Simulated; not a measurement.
# CeO2/CaF2: band offsets and transmission through a thin layer, part 5 of 6

Is the second crystal in CeO2/CaF2 a barrier for electrons, for holes, or both? The lead is CeO2 fluorite(111) and the layer set into it CaF2 fluorite(111), on a common net of side 3.861 Å (+0.0 % and -0.9 % against typed lattice constants near PBE's). Layer spacings come from each crystal relaxed along the normal on that net, and the joins take bond lengths estimated from both crystals. The first steps treat the bulk crystals alone.

PBE DFT, plane waves, PAW files (the session's first sound run).

So far. Step 9 (Transmission through the layer, stack CeO2 18 / CaF2 …): At the listed wavevectors the lead's channels close after -0.03 eV and open again at +1.93 eV (grid energies). At +2.13 eV, 0.2 eV over the upper of these grid energies, the mean transmission is 6.1e-7, and at -0.23 eV it is 1.6e-8. In the worse lead the potential repeats within 3.9 meV, which the program lets pass. Step 11 (Aligning the bands): The valence offset is -2.13 eV.

**13. Relaxing the interfaces**

This step: PBE DFT, plane waves, PAW files.

The stack is relaxed at a fixed cell, since the spacings at the joins were only estimated. The total length stays as laid. The atoms in the middle of the lead are held.

input.yaml reads:

```yaml
crystal:
  lattice:
    - [3.861, 0.0, 0.0]
    - [-1.9305, 3.343724084, 0.0]
    - [1.9305, -1.1145746947, 31.7928877612]
  atoms:
    - { symbol: O, position: [0.0, 0.0, 0.0] }
    - { symbol: Ce, position: [0.3250553686, 0.6749446314, 0.0248338943] }
    - { symbol: O, position: [0.6501107371, 0.3498892629, 0.0496677887] }
    - { symbol: O, position: [0.3002289921, 0.6997710079, 0.0993130238] }
    - { symbol: Ce, position: [0.6252843606, 0.3747156394, 0.1241469181] }
    - { symbol: O, position: [-0.0496602708, 0.0496602708, 0.1489808124] }
    - { symbol: O, position: [0.6004579842, 0.3995420158, 0.1986260475] }
    - { symbol: Ce, position: [-0.0744866473, 0.0744866473, 0.2234599418] }
    - { symbol: O, position: [0.2505687213, 0.7494312787, 0.2482938362] }
    - { symbol: O, position: [-0.0993130238, 0.0993130238, 0.2979390713] }
    - { symbol: Ce, position: [0.2257423448, 0.7742576552, 0.3227729656] }
    - { symbol: O, position: [0.5507977134, 0.4492022866, 0.3476068599] }
    - { symbol: O, position: [0.2009159683, 0.7990840317, 0.397252095] }
    - { symbol: Ce, position: [0.5259713369, 0.4740286631, 0.4220859894] }
    - { symbol: O, position: [-0.1489732946, 0.1489732946, 0.4469198837] }
    - { symbol: O, position: [0.5011449604, 0.4988550396, 0.4965651188] }
    - { symbol: Ce, position: [-0.173799671, 0.173799671, 0.5213990131] }
    - { symbol: O, position: [0.1512556975, 0.8487443025, 0.5462329074] }
    - { symbol: F, position: [-0.1987046002, 0.1987046002, 0.5961138007] }
    - { symbol: Ca, position: [0.1261430809, 0.8738569191, 0.6215707572] }
    - { symbol: F, position: [0.4509907621, 0.5490092379, 0.6470277136] }
    - { symbol: F, position: [0.1009519116, 0.8990480884, 0.6971442651] }
    - { symbol: Ca, position: [0.4257995928, 0.5742004072, 0.7226012215] }
    - { symbol: F, position: [-0.249352726, 0.249352726, 0.748058178] }
    - { symbol: F, position: [0.4006084235, 0.5993915765, 0.7981747295] }
    - { symbol: Ca, position: [-0.2745438953, 0.2745438953, 0.8236316859] }
    - { symbol: F, position: [0.0503037859, 0.9496962141, 0.8490886424] }
    - { symbol: F, position: [-0.2997350646, 0.2997350646, 0.8992051938] }
    - { symbol: Ca, position: [0.0251126166, 0.9748873834, 0.9246621503] }
    - { symbol: F, position: [0.3499602978, 0.6500397022, 0.9501191067] }
kpoints:
  mp_grid: { grid: [8, 8, 1] }
scf:
  occupations: { method: fixed }
  max_iter: 120
hamiltonian:
  xc: pbe
relax:
  f_tol: 0.03
  max_steps: 40
  constraints: [{ sites: [3, 4, 5, 6, 7, 8, 9, 10, 11, 12, 13, 14] }]
output:
  forces: true
```

Run with:

```console
$ dft run input.yaml --threads 4 --pin off --max-ram 10240MiB --backend cpu --events-out ev --progress --plain --runs-dir out
```

Numbers of over 12 decimals in the logs are rounded to 6 here.

Output:

```text
[...]
Crystal: 30 atoms, lattice volume = 410.450 Å³
Basis set: ecut = 420 eV, 8069 PW (Γ), exchange–correlation on 54×54×432 points (8 copies of the dense FFT grid, shifted against one another)
Bands: 150, of which v1, the nominal top of the filled ones, is band 120 counted from 1 (119 counted from 0)
Symmetry: 4 space group operations
k-points: 21 of 64
[...]
SCF iter   1: F=—  HF=-60053.776761 eV  |F-HF|=—  |Δ(HF+E_count)|=         —  Δρ=4.26e-3  dr2=1.30e-1  ethr=1.77e-3  ⟨swp⟩=3.4  Hψ=9434  notcnv=0  defer=293
[...]
SCF iter  10: F=-60053.771475 eV  HF=-60053.771481 eV  |F-HF|=6.53e-6  |Δ(HF+E_count)|=   7.90e-6  Δρ=3.75e-5  dr2=1.10e-5  ethr=9.37e-9  ⟨swp⟩=3.2  Hψ=11945  notcnv=0
SCF 1 converged in 10 iterations: F = -60053.771475 eV  dr2 = 1.10e-5
[...]
relax step   1: F+E_penalty+E_count = -60053.77147477 eV  Δ(F+E_penalty+E_count) = +0.000e0 eV  max|allowed force component| = 6.046e-1 eV/Å  Δτ_max = 0.0000 Å  (10 SCF iters, dr2 threshold 2.25e-5 eV, accepted)
[...]
SCF iter  10: F=-60053.820943 eV  HF=-60053.820946 eV  |F-HF|=2.72e-6  |Δ(HF+E_count)|=   6.49e-6  Δρ=2.64e-5  dr2=3.88e-6  ethr=9.52e-9  ⟨swp⟩=3.0  Hψ=11582  notcnv=0
SCF 2 converged in 10 iterations: F = -60053.820943 eV  dr2 = 3.88e-6
relax step   2: F+E_penalty+E_count = -60053.82094332 eV  Δ(F+E_penalty+E_count) = -4.947e-2 eV  max|allowed force component| = 1.888e-1 eV/Å  Δτ_max = 0.0828 Å  (10 SCF iters, dr2 threshold 2.28e-5 eV, accepted)
SCF iter   1: F=—  HF=-60053.827510 eV  |F-HF|=—  |Δ(HF+E_count)|=         —  Δρ=1.57e-3  dr2=1.59e-2  ethr=7.32e-5  ⟨swp⟩=2.7  Hψ=4980  notcnv=0  defer=548
[...]
SCF iter  10: F=-60053.824174 eV  HF=-60053.824175 eV  |F-HF|=4.80e-7  |Δ(HF+E_count)|=   9.86e-7  Δρ=1.18e-5  dr2=8.96e-7  ethr=9.28e-10  ⟨swp⟩=3.2  Hψ=12119  notcnv=0
SCF 3 converged in 10 iterations: F = -60053.824174 eV  dr2 = 8.96e-7
relax step   3: F+E_penalty+E_count = -60053.82417426 eV  Δ(F+E_penalty+E_count) = -3.231e-3 eV  max|allowed force component| = 1.761e-1 eV/Å  Δτ_max = 0.0372 Å  (10 SCF iters, dr2 threshold 2.23e-6 eV, accepted)
[...]
relax step   4: F+E_penalty+E_count = -60053.82777790 eV  Δ(F+E_penalty+E_count) = -3.604e-3 eV  max|allowed force component| = 1.427e-2 eV/Å  Δτ_max = 0.0179 Å  (7 SCF iters, dr2 threshold 3.02e-6 eV, accepted)
[...]
SCF iter   5: F=-60053.827779 eV  HF=-60053.827779 eV  |F-HF|=6.80e-8  |Δ(HF+E_count)|=   1.37e-7  Δρ=4.07e-6  dr2=9.38e-8  ethr=4.17e-11  ⟨swp⟩=3.0  Hψ=13422  notcnv=0
SCF 5 converged in 5 iterations: F = -60053.827779 eV  dr2 = 9.38e-8
relax step   5: F+E_penalty+E_count = -60053.82777895 eV  Δ(F+E_penalty+E_count) = -1.052e-6 eV  max|allowed force component| = 1.430e-2 eV/Å  Δτ_max = 0.0000 Å  (5 SCF iters, accepted)
SCF converged after 5 iterations
Free energy (F): -60053.827779 eV
[...]
Internal energy: -60053.827779 eV  (E = F + TS)
E sigma→0 (E₀):  -60053.827779 eV
Fermi energy:    8.382473 eV
[...]
--- Forces (eV/Å), atoms counted from 1 ---
  atom   1  O      0.00000165    -0.00000095    -0.00367805
  atom   2  Ce    -0.00000182     0.00000105     0.01114441
  atom   3  O      0.00000057    -0.00000033     0.01152110
  atom   4  O      0.00000568    -0.00000328    -0.01569575
  atom   5  Ce     0.00000057    -0.00000033     0.06975881
  atom   6  O     -0.00000625     0.00000361    -0.00235240
  atom   7  O      0.00000577    -0.00000333     0.00589910
  atom   8  Ce     0.00000018    -0.00000011     0.00048966
  atom   9  O     -0.00000585     0.00000338    -0.00037286
  atom  10  O      0.00000585    -0.00000338     0.00037286
  atom  11  Ce    -0.00000018     0.00000011    -0.00048966
  atom  12  O     -0.00000577     0.00000333    -0.00589910
  atom  13  O      0.00000625    -0.00000361     0.00235240
  atom  14  Ce    -0.00000057     0.00000033    -0.06975881
  atom  15  O     -0.00000568     0.00000328     0.01569575
  atom  16  O     -0.00000057     0.00000033    -0.01152110
  atom  17  Ce     0.00000182    -0.00000105    -0.01114441
  atom  18  O     -0.00000165     0.00000095     0.00367805
  atom  19  F      0.00000039    -0.00000022     0.00408559
  atom  20  Ca    -0.00000013     0.00000008    -0.00060455
  atom  21  F      0.00000036    -0.00000021     0.01430403
  atom  22  F     -0.00000043     0.00000025    -0.01133739
  atom  23  Ca     0.00000026    -0.00000015    -0.00052507
  atom  24  F      0.00000020    -0.00000012     0.01053798
  atom  25  F     -0.00000020     0.00000012    -0.01053798
  atom  26  Ca    -0.00000026     0.00000015     0.00052507
  atom  27  F      0.00000043    -0.00000025     0.01133739
  atom  28  F     -0.00000036     0.00000021    -0.01430403
  atom  29  Ca     0.00000013    -0.00000008     0.00060455
  atom  30  F     -0.00000039     0.00000022    -0.00408559
  max |Σ_I F_I| component: 2.60e-18 eV/Å
--- Relaxed structure (5 steps of the walk, 5 accepted, 0 SCFs on fresh bases) ---
  F+E_penalty+E_count = -60053.82777895 eV   max|allowed force component| = 1.430e-2 eV/Å
  atoms:
    - { symbol: O, position: [-0.000300697, 0.000300697, 0.000902383] }
    - { symbol: Ce, position: [0.324849, 0.675151, 0.025454] }
    - { symbol: O, position: [0.649925, 0.350075, 0.050224] }
    - { symbol: O, position: [0.300229, 0.699771, 0.099313] }
    - { symbol: Ce, position: [0.625284, 0.374716, 0.124147] }
    - { symbol: O, position: [-0.049660, 0.049660, 0.148981] }
    - { symbol: O, position: [0.600458, 0.399542, 0.198626] }
    - { symbol: Ce, position: [-0.074487, 0.074487, 0.223460] }
    - { symbol: O, position: [0.250569, 0.749431, 0.248294] }
    - { symbol: O, position: [-0.099313, 0.099313, 0.297939] }
    - { symbol: Ce, position: [0.225742, 0.774258, 0.322773] }
    - { symbol: O, position: [0.550798, 0.449202, 0.347607] }
    - { symbol: O, position: [0.200916, 0.799084, 0.397252] }
    - { symbol: Ce, position: [0.525971, 0.474029, 0.422086] }
    - { symbol: O, position: [-0.148973, 0.148973, 0.446920] }
    - { symbol: O, position: [0.501330, 0.498670, 0.496009] }
    - { symbol: Ce, position: [-0.173593, 0.173593, 0.520779] }
    - { symbol: O, position: [0.151556, 0.848444, 0.545331] }
    - { symbol: F, position: [-0.199526, 0.199526, 0.598576] }
    - { symbol: Ca, position: [0.125830, 0.874170, 0.622511] }
    - { symbol: F, position: [0.450778, 0.549222, 0.647667] }
    - { symbol: F, position: [0.100718, 0.899282, 0.697845] }
    - { symbol: Ca, position: [0.425677, 0.574323, 0.722969] }
    - { symbol: F, position: [-0.249378, 0.249378, 0.748135] }
    - { symbol: F, position: [0.400634, 0.599366, 0.798098] }
    - { symbol: Ca, position: [-0.274421, 0.274421, 0.823264] }
    - { symbol: F, position: [0.050537, 0.949463, 0.848388] }
    - { symbol: F, position: [-0.299522, 0.299522, 0.898566] }
    - { symbol: Ca, position: [0.025426, 0.974574, 0.923722] }
    - { symbol: F, position: [0.350781, 0.649219, 0.947657] }
```

The job ended after 1.8 min (4 threads of Arm Neoverse V2, shared host; peak memory 2.1 GiB).

The steps of the relaxation:

```
step  energy less that of the first step (eV)  largest force component (eV/Å)
   1                                   0.0000                          0.6046
   2                                  -0.0495                          0.1888
   3                                  -0.0527                          0.1761
   4                                  -0.0563                          0.0143
   5                                  -0.0563                          0.0143
```

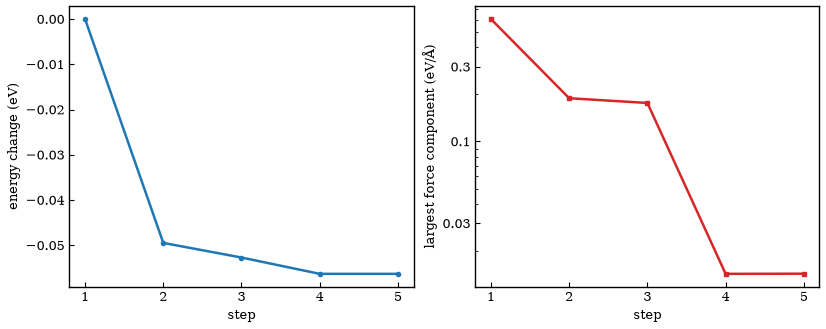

Energy and largest force along the relaxation.

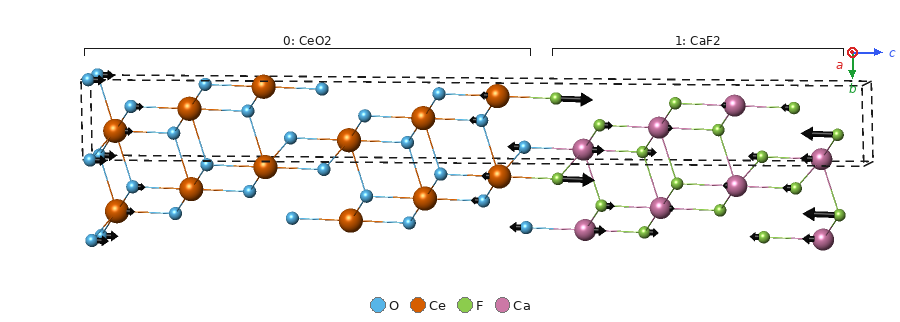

Displacements in the relaxation, exaggerated; the longest in the cell stands for 0.08 Å. Bonds to atoms that aren't drawn are left out. 1×2×1 cells are drawn. Some periodic images of atoms are drawn too.

The atoms that moved most (Å):

```
atom     dx     dy      dz  length
 F19  0.000  0.000   0.078   0.078
 F30  0.000  0.000  -0.078   0.078
Ca29  0.000  0.000  -0.030   0.030
Ca20  0.000  0.000   0.030   0.030
  O1  0.000  0.000   0.029   0.029
 O18  0.000  0.000  -0.029   0.029
 F27  0.000  0.000  -0.022   0.022
 F22  0.000  0.000   0.022   0.022
```

The relaxed structure:

```cif
data_structure
_symmetry_space_group_name_H-M 'P 1'
_symmetry_Int_Tables_number 1
_cell_length_a 3.8610
_cell_length_b 3.8610
_cell_length_c 31.8709
_cell_angle_alpha 93.473
_cell_angle_beta 86.527
_cell_angle_gamma 120.000
_cell_volume 410.45
loop_
_atom_site_label
_atom_site_type_symbol
_atom_site_fract_x
_atom_site_fract_y
_atom_site_fract_z
_atom_site_occupancy
O1 O 0.99970 0.00030 0.00090 1
Ce2 Ce 0.32485 0.67515 0.02545 1
O3 O 0.64993 0.35007 0.05022 1
O4 O 0.30023 0.69977 0.09931 1
Ce5 Ce 0.62528 0.37472 0.12415 1
O6 O 0.95034 0.04966 0.14898 1
O7 O 0.60046 0.39954 0.19863 1
Ce8 Ce 0.92551 0.07449 0.22346 1
O9 O 0.25057 0.74943 0.24829 1
O10 O 0.90069 0.09931 0.29794 1
Ce11 Ce 0.22574 0.77426 0.32277 1
O12 O 0.55080 0.44920 0.34761 1
O13 O 0.20092 0.79908 0.39725 1
Ce14 Ce 0.52597 0.47403 0.42209 1
O15 O 0.85103 0.14897 0.44692 1
O16 O 0.50133 0.49867 0.49601 1
Ce17 Ce 0.82641 0.17359 0.52078 1
O18 O 0.15156 0.84844 0.54533 1
F19 F 0.80047 0.19953 0.59858 1
Ca20 Ca 0.12583 0.87417 0.62251 1
F21 F 0.45078 0.54922 0.64767 1
F22 F 0.10072 0.89928 0.69784 1
Ca23 Ca 0.42568 0.57432 0.72297 1
F24 F 0.75062 0.24938 0.74813 1
F25 F 0.40063 0.59937 0.79810 1
Ca26 Ca 0.72558 0.27442 0.82326 1
F27 F 0.05054 0.94946 0.84839 1
F28 F 0.70048 0.29952 0.89857 1
Ca29 Ca 0.02543 0.97457 0.92372 1
F30 F 0.35078 0.64922 0.94766 1
```

This step gave:

- free energy: -60053.8278 eV
- Fermi energy: 8.382 eV

The largest force component on a free atom ends at 0.014 eV/Å.

**14. T(E) with relaxed joins, stack CeO2 18 / CaF2 12, barrier thickness 12.84 Å**

This step: PBE DFT, plane waves, PAW files; ballistic transmission by layer matching, the first crystal as both leads.

T(E) again on the relaxed positions.

input.yaml reads:

```yaml
crystal:
  lattice:
    - [3.861, 0.0, 0.0]
    - [-1.9305, 3.343724084, 0.0]
    - [1.9305, -1.1145746947, 31.7928877612]
  atoms:
    - { symbol: O, position: [-0.0003006973, 0.0003006973, 0.0009023828] }
    - { symbol: Ce, position: [0.3248487009, 0.6751512991, 0.0254538232] }
    - { symbol: O, position: [0.6499252999, 0.3500747001, 0.0502237984] }
    - { symbol: O, position: [0.3002289921, 0.6997710079, 0.0993130238] }
    - { symbol: Ce, position: [0.6252843606, 0.3747156394, 0.1241469181] }
    - { symbol: O, position: [-0.0496602708, 0.0496602708, 0.1489808124] }
    - { symbol: O, position: [0.6004579842, 0.3995420158, 0.1986260475] }
    - { symbol: Ce, position: [-0.0744866473, 0.0744866473, 0.2234599418] }
    - { symbol: O, position: [0.2505687213, 0.7494312787, 0.2482938362] }
    - { symbol: O, position: [-0.0993130238, 0.0993130238, 0.2979390713] }
    - { symbol: Ce, position: [0.2257423448, 0.7742576552, 0.3227729656] }
    - { symbol: O, position: [0.5507977134, 0.4492022866, 0.3476068599] }
    - { symbol: O, position: [0.2009159683, 0.7990840317, 0.397252095] }
    - { symbol: Ce, position: [0.5259713369, 0.4740286631, 0.4220859894] }
    - { symbol: O, position: [-0.1489732946, 0.1489732946, 0.4469198837] }
    - { symbol: O, position: [0.5013303976, 0.4986696024, 0.496009109] }
    - { symbol: Ce, position: [-0.1735930033, 0.1735930033, 0.5207790843] }
    - { symbol: O, position: [0.1515563948, 0.8484436052, 0.5453305247] }
    - { symbol: F, position: [-0.1995255002, 0.1995255002, 0.5985763001] }
    - { symbol: Ca, position: [0.1258297325, 0.8741702675, 0.6225106161] }
    - { symbol: F, position: [0.4507776642, 0.5492223358, 0.6476668615] }
    - { symbol: F, position: [0.1007182135, 0.8992817865, 0.6978449948] }
    - { symbol: Ca, position: [0.4256770211, 0.5743229789, 0.7229686989] }
    - { symbol: F, position: [-0.249378334, 0.249378334, 0.7481348168] }
    - { symbol: F, position: [0.4006340315, 0.5993659685, 0.7980980907] }
    - { symbol: Ca, position: [-0.2744213236, 0.2744213236, 0.8232642085] }
    - { symbol: F, position: [0.050537484, 0.949462516, 0.8483879126] }
    - { symbol: F, position: [-0.2995219667, 0.2995219667, 0.8985660459] }
    - { symbol: Ca, position: [0.025425965, 0.974574035, 0.9237222914] }
    - { symbol: F, position: [0.3507811978, 0.6492188022, 0.9476566073] }
kpoints:
  mp_grid: { grid: [8, 8, 1] }
scf:
  occupations: { method: fixed }
  max_iter: 120
hamiltonian:
  xc: pbe
output:
  eigenvalues: true
  dos: null
  transmission:
    leads: [[7, 10]]
    kpoints: [[0.0, 0.0], [0.2656, 0.2708]]
    e_range: [-1.5, 3.9]
    de: 0.07
  write_potential: true
  write_density: true
  volumetric_format: npy
checkpoint:
  write: relaxed.run
  compress: false
  write_wavefunctions: false
```

Output:

```text
Warning: the atoms were moved onto the symmetric positions of the space group found under crystal.symmetry.tolerance 1.0e-5 (fractional; no operation is sought that the atoms, as they stand in a round, miss by more than twice it, and no atom is moved by as much as it), and the run uses the moved positions. Before a round's move an operation carried an atom to 1.41e-6 Å from where it should land, the largest such dist [...]
[...]
Crystal: 30 atoms, lattice volume = 410.450 Å³
Basis set: ecut = 420 eV, 8069 PW (Γ)
Bands: 150, of which v1, the nominal top of the filled ones, is band 120 counted from 1 (119 counted from 0)
Symmetry: 4 space group operations
k-points: 21 of 64
[...]
SCF iter   1: F=—  HF=-60053.841241 eV  |F-HF|=—  |Δ(HF+E_count)|=         —  Δρ=4.16e-3  dr2=1.52e-1  ethr=1.77e-3  ⟨swp⟩=3.8  Hψ=9790  notcnv=0  defer=274
[...]
SCF iter  14: F=-60053.828335 eV  HF=-60053.828335 eV  |F-HF|=1.13e-9  |Δ(HF+E_count)|=   3.64e-8  Δρ=3.31e-6  dr2=6.63e-8  ethr=4.17e-11  ⟨swp⟩=8.1  Hψ=11973  notcnv=0
SCF 1 converged in 14 iterations: F = -60053.828335 eV  dr2 = 6.63e-8
[...]
transmission: 13 of 102 steps passed
transmission: 21 of 102 steps passed
[...]
transmission: 102 of 102 steps passed
SCF converged after 14 iterations
Free energy (F): -60053.828335 eV
[...]
Internal energy: -60053.828335 eV  (E = F + TS)
E sigma→0 (E₀):  -60053.828335 eV
Fermi energy:    8.382262 eV
[...]
--- Band table (eV; the first three rows and the last of 21) ---
  k-point 0: bands = [... 116 lower, 7.9197, 7.9197, 7.9221, 7.9221, 10.3339, 10.4243, 10.4536, 10.4536, ... 26 higher]
  k-point 1: bands = [... 116 lower, 8.0046, 8.0463, 8.1427, 8.1728, 10.3459, 10.4144, 10.4439, 10.4469, ... 26 higher]
  k-point 2: bands = [... 116 lower, 8.1357, 8.1742, 8.2961, 8.3823, 10.3683, 10.4029, 10.4153, 10.4252, ... 26 higher]
  k-point 20: bands = [... 116 lower, 7.9768, 8.0004, 8.1081, 8.1181, 10.3142, 10.3378, 10.3532, 10.3734, ... 26 higher]
--- Transmission ---
  basis      : 121 plane waves across, 51 finite elements along
  points     : 2, as listed
[...]
channels       : 0.000000e0 a spin
[...]
slowest decay  : 0.4718 /Å at (0.2656, 0.2708)
  junction   : crystal 0 to crystal 0, 8.85 to 37.49 Å
    transmission   : 0.000000e0 a spin
[...]
```

Elapsed: 42 s, on 4 threads; peak memory 2.1 GiB.

This step gave:

| Quantity | Value |
| --- | --- |
| free energy | -60053.8283 eV |
| gap on the k-mesh | 1.932 eV |
| potential step in the lower lead | 87.1 meV |

One spin. Table of transmission, mean over the listed wavevectors by energy, zero at the highest filled level on the SCF mesh:

```
energy (eV)  transmission, mean over the listed wavevectors
     -1.500                                          2.2e-5
     -1.150                                          1.5e-4
     -1.010                                          1.8e-4
     -0.520                                          2.8e-9
     -0.030                                          8.0e-9
      0.530                                               0
      1.020                                               0
      1.510                                               0
      2.000                                          5.3e-7
      2.490                                         2.5e-11
      2.980                                         8.5e-10
      3.470                                               0
```

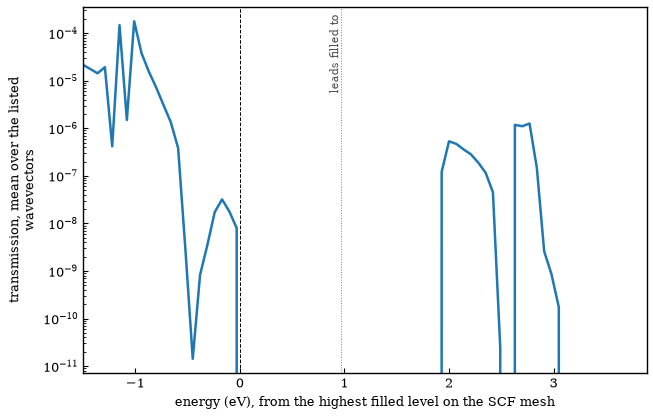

Transmission, mean over the listed wavevectors, plotted against energy.

At the listed wavevectors the lead's channels close after -0.03 eV and open again at +1.93 eV (grid energies). At +2.13 eV, 0.2 eV over the upper of these grid energies, the mean transmission is 3.7e-7, and at -0.23 eV it is 1.9e-8. In the worse lead the potential repeats within 87 meV, which the program flags as too much for a lead, so the lead is short or a field runs through it.

**15. Band offsets on the relaxed joins**

This step: Band offsets by the line-up of averaged potentials, PBE DFT, plane waves, PAW files.

The spacings at the joins set the interface dipole, so the alignment is repeated on the relaxed stack.

align.yaml reads:

```yaml
offset:
  left: { bulk: { run: CeO2.run }, window: [5.529, 11.844], period: 3.1574 }
  right: { bulk: { run: CaF2.run }, window: [22.429, 26.71], period: 3.2121 }
  interface: { run: relaxed.run, axis: 3 }
```

Run with:

```console
$ dft align-bands align.yaml -- --threads 4 --pin off
```

Output:

```text
valence offset -1.855 eV, conduction offset +3.450 eV (right less left)
[...]
line-up +3.0956 eV
  of the cell's run: the potential's macroscopic average varies by 0.0780 eV from 22.429 to 26.710 Å, more than 0.03 eV: the crystal is too thin there to have an interior, or the window reaches out of it, or the period is not the layers'
```

Run time: 0.08 s. Hardware: 4 threads.

This step gave:

```yaml
valence_band_offset: -1.855 eV
conduction_band_offset: 3.450 eV
line_up_of_the_mean_potentials: 3.096 eV
climb_of_the_potential_across_the_left_window: -9.94e-6 eV
climb_of_the_potential_across_the_right_window: 0.001382 eV
```

The valence offset is -1.86 eV. The program warns that the averaged potential varies by up to 0.078 eV inside a window, over its limit of 0.03 eV, so these middles are not quite bulk-like. By hand: the valence edge lies +4.973 eV from the mean potential in the first crystal and +0.023 eV in the second, and the means differ by +3.096 eV across the join, so the offset is (+0.023) − (+4.973) + (+3.096) = -1.855 eV.

(Continued in part 6 of 6.)

[Logs are printed without paths, hosts, clocks, repeated set-up lines and the standing remarks that a program may print on its own settings, such as how far it seeks lower states.]

[Hosts, paths, dates, database ids (printed as entryN), source tags and the programs' standing remarks are cut or masked in the printed files.]
